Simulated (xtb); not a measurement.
**Run report: SiPH3BrF, geometry relaxation (part 1 of 3)**

The run: geometry relaxation of SiPH3BrF. Method and program: GFN1-xTB (xtb 6.7.1).

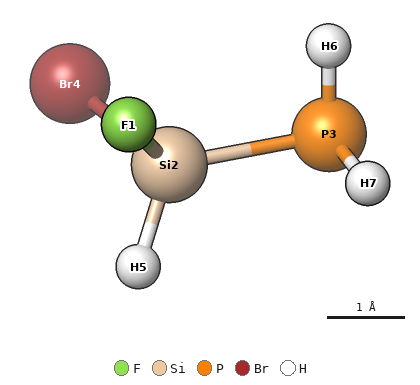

Figure 1. The starting structure (ball-and-stick view, seen at a tilt; atoms are numbered from 1 in the order of the input).

### The input (geom.xyz)
```
7

F     -0.930110    -1.463050     0.500910
Si    -0.386870    -0.400640    -0.471820
P      1.061590     1.046380     0.308850
Br    -2.248600     0.646590    -1.046490
H      0.006810    -1.157840    -1.584180
H      0.479060     1.215130     1.387580
H      1.995160     0.061280     0.723180
```

Run on 1 thread of Intel Xeon @ 2.70GHz, 189 GiB of memory available, shared host.

Launch command:
```bash
xtb geom.xyz --gfn 1 --opt normal | tee geom.out
```

### Log
```
* xtb version 6.7.1
   ID    Z sym.   atoms
    1    9 F      1
    2   14 Si     2
    3   15 P      3
    4   35 Br     4
    5    1 H      5-7

           -------------------------------------------------
          |                Calculation Setup                |
           -------------------------------------------------

          program call               : xtb geom.xyz --gfn 1 --opt normal
          coordinate file            : geom.xyz
          omp threads                :                     1

           -------------------------------------------------
          |                 G F N 1 - x T B                 |
           -------------------------------------------------

      * Hamiltonian:
        H0-scaling (s, p, d)           1.850000    2.250000    2.000000
        zeta-weighting                 0.000000
      * Dispersion:
        s8                             2.400000
        a1                             0.630000
        a2                             5.000000
        s9                             0.000000
      * Repulsion:
        kExp                           1.500000
        rExp                           1.000000
      * Coulomb:
        alpha                          2.000000
        third order                    atomic
        anisotropic                    false
      * Halogen bond correction:
        rad-scale                      1.300000
        damping                        0.440000

          ...................................................
          :                      SETUP                      :
          :.................................................:
          :  # basis functions                  40          :
          :  # atomic orbitals                  37          :
          :  # shells                           17          :
          :  # electrons                        26          :
          :  # halogen bonds                     1          :
          :  max. iterations                   250          :
          :  Hamiltonian                  GFN1-xTB          :
          :  restarted?                      false          :
          :  GBSA solvation                  false          :
          :  PC potential                    false          :
          :  electronic temp.          300.0000000     K    :
          :  accuracy                    1.0000000          :
          :  -> integral cutoff          0.2500000E+02      :
          :  -> integral neglect         0.1000000E-07      :
          :  -> SCF convergence          0.1000000E-05 Eh   :
          :  -> wf. convergence          0.2000000E-04 e    :
          :  Broyden damping             0.4000000          :
          :  net charge                          0          :
          :  unpaired electrons                  0          :
          ...................................................

 iter      E             dE          RMSdq      gap      omega  full diag
   1    -15.3298529 -0.153299E+02  0.584E+00    5.64       0.0  T
   2    -15.3468175 -0.169646E-01  0.349E+00    5.75       1.0  T
   3    -15.3219295  0.248880E-01  0.202E+00    5.49       1.0  T
   4    -15.3604982 -0.385686E-01  0.243E-01    5.67       1.0  T
   5    -15.3609017 -0.403522E-03  0.799E-02    5.66       1.0  T
   6    -15.3609542 -0.525228E-04  0.221E-02    5.67       1.7  T
   7    -15.3609553 -0.113275E-05  0.953E-03    5.67       4.0  T
   8    -15.3609564 -0.108047E-05  0.223E-03    5.67      16.9  T
   9    -15.3609565 -0.541013E-07  0.630E-04    5.67      60.0  T
  10    -15.3609565 -0.451279E-08  0.224E-04    5.67     168.7  T
  11    -15.3609565 -0.484459E-09  0.184E-05    5.67    2055.4  T
  12    -15.3609565 -0.184563E-11  0.203E-06    5.67   18578.6  T

   *** convergence criteria satisfied after 12 iterations ***

         #    Occupation            Energy/Eh            Energy/eV
      -------------------------------------------------------------
         1        2.0000           -0.8377658             -22.7968
       ...           ...                  ...                  ...
         7        2.0000           -0.5209365             -14.1754
         8        2.0000           -0.5056678             -13.7599
         9        2.0000           -0.4605768             -12.5329
        10        2.0000           -0.4511031             -12.2751
        11        2.0000           -0.4413051             -12.0085
        12        2.0000           -0.4376286             -11.9085
        13        2.0000           -0.3986791             -10.8486 (HOMO)
        14                         -0.1902607              -5.1773 (LUMO)
        15                         -0.1738979              -4.7320
        16                         -0.1625462              -4.4231
        17                         -0.1436738              -3.9096
        18                         -0.1225820              -3.3356
       ...                                ...                  ...
        37                          1.8901739              51.4343
      -------------------------------------------------------------
                  HL-Gap            0.2084184 Eh            5.6714 eV
             Fermi-level           -0.2944699 Eh           -8.0129 eV

 SCC (total)                   0 d,  0 h,  0 min,  0.016 sec
 SCC setup                      ...        0 min,  0.000 sec (  0.715%)
 Dispersion                     ...        0 min,  0.000 sec (  0.241%)
 classical contributions        ...        0 min,  0.000 sec (  0.128%)
 integral evaluation            ...        0 min,  0.004 sec ( 25.399%)
 iterations                     ...        0 min,  0.005 sec ( 32.485%)
 molecular gradient             ...        0 min,  0.006 sec ( 39.463%)
 printout                       ...        0 min,  0.000 sec (  1.496%)

         :::::::::::::::::::::::::::::::::::::::::::::::::::::
         ::                     SUMMARY                     ::
         :::::::::::::::::::::::::::::::::::::::::::::::::::::
         :: total energy             -15.261720232491 Eh    ::
         :: gradient norm              0.151963208943 Eh/a0 ::
         :: HOMO-LUMO gap              5.671353218224 eV    ::
         ::.................................................::
         :: SCC energy               -15.360956485035 Eh    ::
         :: -> electrostatic           0.013550173773 Eh    ::
         :: repulsion energy           0.102030005162 Eh    ::
         :: dispersion energy         -0.002793751804 Eh    ::
         :: halogen bond corr.        -0.000000000814 Eh    ::
         :: add. restraining           0.000000000000 Eh    ::
         :: total charge              -0.000000000000 e     ::
         :::::::::::::::::::::::::::::::::::::::::::::::::::::

      -----------------------------------------------------------
     |                   =====================                   |
     |                        A N C O P T                        |
     |                   =====================                   |
     |               Approximate Normal Coordinate               |
     |                Rational Function Optimizer                |
      -----------------------------------------------------------
      -----------------------------------------------------------
     |                   =====================                   |
     |                        A N C O P T                        |
     |                   =====================                   |
     |               Approximate Normal Coordinate               |
     |                Rational Function Optimizer                |
      -----------------------------------------------------------

          ...................................................
          :                      SETUP                      :
          :.................................................:
          :   optimization level            normal          :
          :   max. optcycles                   200          :
          :   ANC micro-cycles                  20          :
          :   degrees of freedom                15          :
          :.................................................:
          :   RF solver                   davidson          :
          :   write xtbopt.log                true          :
          :   linear?                        false          :
          :   energy convergence         0.5000000E-05 Eh   :
          :   grad. convergence          0.1000000E-02 Eh/α :
          :   maxmium RF displ.          1.0000000          :
          :   Hlow (freq-cutoff)         0.1000000E-01      :
          :   Hmax (freq-cutoff)         5.0000000          :
          :   S6 in model hess.         20.0000000          :
          ...................................................

generating ANC from exact Hessian ...
Using Lindh-Hessian (1995)
 Shifting diagonal of input Hessian by    9.1427432775218285E-003
 Lowest  eigenvalues of input Hessian
    0.000000    0.000000    0.000000    0.000000    0.000000    0.000000
    0.010000    0.010647    0.012015    0.015168    0.016600    0.022417
    0.030431    0.078297    0.088075    0.146243    0.209962    0.608283
 Highest eigenvalues
    0.146243    0.209962    0.608283    0.673936    1.182925    1.957577

........................................................................
.............................. CYCLE    1 ..............................
........................................................................

 iter      E             dE          RMSdq      gap      omega  full diag
   1    -15.3609565 -0.153610E+02  0.345E-07    5.67       0.0  T
   2    -15.3609565 -0.710543E-14  0.165E-07    5.67  100000.0  T
   3    -15.3609565  0.000000E+00  0.949E-08    5.67  100000.0  T
     SCC iter.                  ...        0 min,  0.002 sec
     gradient                   ...        0 min,  0.015 sec
 * total energy  :   -15.2617202 Eh     change       -0.2664535E-13 Eh
   gradient norm :     0.1519632 Eh/α   predicted     0.0000000E+00 (-100.00%)
   displ. norm   :     0.3579526 α      lambda       -0.2674605E-01
   maximum displ.:     0.2538638 α      in ANC's #7, #10, #6, ...

........................................................................
.............................. CYCLE    2 ..............................
........................................................................

 iter      E             dE          RMSdq      gap      omega  full diag
   1    -15.3424876 -0.153425E+02  0.384E-01    5.34       0.0  T
   2    -15.3428539 -0.366281E-03  0.229E-01    5.39       1.0  T
   3    -15.3431810 -0.327115E-03  0.129E-01    5.38       1.0  T
   4    -15.3432559 -0.748470E-04  0.445E-02    5.37       1.0  T
   5    -15.3432663 -0.104330E-04  0.916E-03    5.38       4.1  T
   6    -15.3432665 -0.196187E-06  0.314E-03    5.38      12.0  T
   7    -15.3432665 -0.227070E-07  0.736E-04    5.38      51.4  T
   8    -15.3432665 -0.999600E-09  0.479E-05    5.38     789.4  T
   9    -15.3432665 -0.676437E-11  0.232E-05    5.38    1627.1  T
     SCC iter.                  ...        0 min,  0.003 sec
     gradient                   ...        0 min,  0.006 sec
 * total energy  :   -15.2755037 Eh     change       -0.1378345E-01 Eh
   gradient norm :     0.0635567 Eh/α   predicted    -0.1508651E-01 (   9.45%)
   displ. norm   :     0.2549459 α      lambda       -0.9918736E-02
   maximum displ.:     0.1158069 α      in ANC's #5, #14, #4, ...

........................................................................
.............................. CYCLE    3 ..............................
........................................................................

 iter      E             dE          RMSdq      gap      omega  full diag
   1    -15.3432941 -0.153433E+02  0.361E-01    5.42       0.0  T
   2    -15.3442194 -0.925342E-03  0.224E-01    5.40       1.0  T
   3    -15.3449229 -0.703447E-03  0.881E-02    5.41       1.0  T
   4    -15.3449471 -0.242573E-04  0.287E-02    5.41       1.3  T
   5    -15.3449481 -0.936500E-06  0.185E-02    5.41       2.0  T
   6    -15.3449495 -0.143249E-05  0.234E-03    5.41      16.2  T
   7    -15.3449495 -0.144720E-07  0.198E-04    5.41     191.0  T
   8    -15.3449495 -0.285254E-09  0.560E-05    5.41     674.5  T
     SCC iter.                  ...        0 min,  0.003 sec
     gradient                   ...        0 min,  0.007 sec
 * total energy  :   -15.2791459 Eh     change       -0.3642261E-02 Eh
   gradient norm :     0.0235912 Eh/α   predicted    -0.5281717E-02 (  45.01%)
   displ. norm   :     0.1033697 α      lambda       -0.1519892E-02
   maximum displ.:     0.0616875 α      in ANC's #4, #11, #2, ...

........................................................................
.............................. CYCLE    4 ..............................
........................................................................

 iter      E             dE          RMSdq      gap      omega  full diag
   1    -15.3414714 -0.153415E+02  0.161E-01    5.41       0.0  T
   2    -15.3417201 -0.248755E-03  0.938E-02    5.43       1.0  T
   3    -15.3418544 -0.134291E-03  0.255E-02    5.43       1.5  T
   4    -15.3418569 -0.244028E-05  0.137E-02    5.43       2.8  T
   5    -15.3418578 -0.963299E-06  0.565E-03    5.43       6.7  T
   6    -15.3418579 -0.385915E-07  0.150E-03    5.43      25.2  T
   7    -15.3418579 -0.108105E-07  0.135E-04    5.43     280.1  T
   8    -15.3418579 -0.198277E-10  0.196E-05    5.43    1923.6  T
     SCC iter.                  ...        0 min,  0.003 sec
     gradient                   ...        0 min,  0.006 sec
 * total energy  :   -15.2797571 Eh     change       -0.6111240E-03 Eh
   gradient norm :     0.0096104 Eh/α   predicted    -0.7680655E-03 (  25.68%)
   displ. norm   :     0.0966199 α      lambda       -0.2950108E-03
   maximum displ.:     0.0514490 α      in ANC's #4, #5, #3, ...

........................................................................
.............................. CYCLE    5 ..............................
........................................................................

 iter      E             dE          RMSdq      gap      omega  full diag
   1    -15.3414138 -0.153414E+02  0.607E-02    5.38       0.0  T
   2    -15.3414507 -0.369287E-04  0.248E-02    5.37       1.5  T
   3    -15.3414617 -0.110325E-04  0.973E-03    5.37       3.9  T
   4    -15.3414623 -0.530366E-06  0.527E-03    5.37       7.2  T
   5    -15.3414623 -0.470136E-07  0.272E-03    5.37      13.9  T
   6    -15.3414623 -0.260616E-07  0.656E-04    5.37      57.6  T
   7    -15.3414623 -0.197422E-08  0.241E-05    5.37    1566.8  T
   8    -15.3414623 -0.235900E-11  0.628E-06    5.37    6022.1  T
     SCC iter.                  ...        0 min,  0.003 sec
     gradient                   ...        0 min,  0.007 sec
 * total energy  :   -15.2798136 Eh     change       -0.5655619E-04 Eh
   gradient norm :     0.0048790 Eh/α   predicted    -0.1488816E-03 ( 163.25%)
   displ. norm   :     0.0688060 α      lambda       -0.1640961E-03
   maximum displ.:     0.0461396 α      in ANC's #3, #1, #5, ...

........................................................................
.............................. CYCLE    6 ..............................
........................................................................

 iter      E             dE          RMSdq      gap      omega  full diag
   1    -15.3411903 -0.153412E+02  0.243E-02    5.43       0.0  T
   2    -15.3411912 -0.875161E-06  0.837E-03    5.43       4.5  T
   3    -15.3411912 -0.561866E-07  0.887E-03    5.43       4.3  T
   4    -15.3411915 -0.275088E-06  0.167E-03    5.43      22.7  T
   5    -15.3411915 -0.110258E-07  0.698E-04    5.43      54.2  T
   6    -15.3411915 -0.480971E-08  0.672E-05    5.43     562.4  T
   7    -15.3411915 -0.255547E-10  0.291E-05    5.43    1296.6  T
     SCC iter.                  ...        0 min,  0.003 sec
     gradient                   ...        0 min,  0.012 sec
 * total energy  :   -15.2798906 Eh     change       -0.7702605E-04 Eh
   gradient norm :     0.0033599 Eh/α   predicted    -0.8243821E-04 (   7.03%)
   displ. norm   :     0.0329809 α      lambda       -0.3300312E-04
   maximum displ.:     0.0200501 α      in ANC's #3, #5, #1, ...

........................................................................
.............................. CYCLE    7 ..............................
........................................................................
```

Run time: the xtb run behind this (7 atoms in its input) took 0.21 s of wall time on one thread of Intel Xeon at 2.7 GHz. The machine was shared with other jobs.
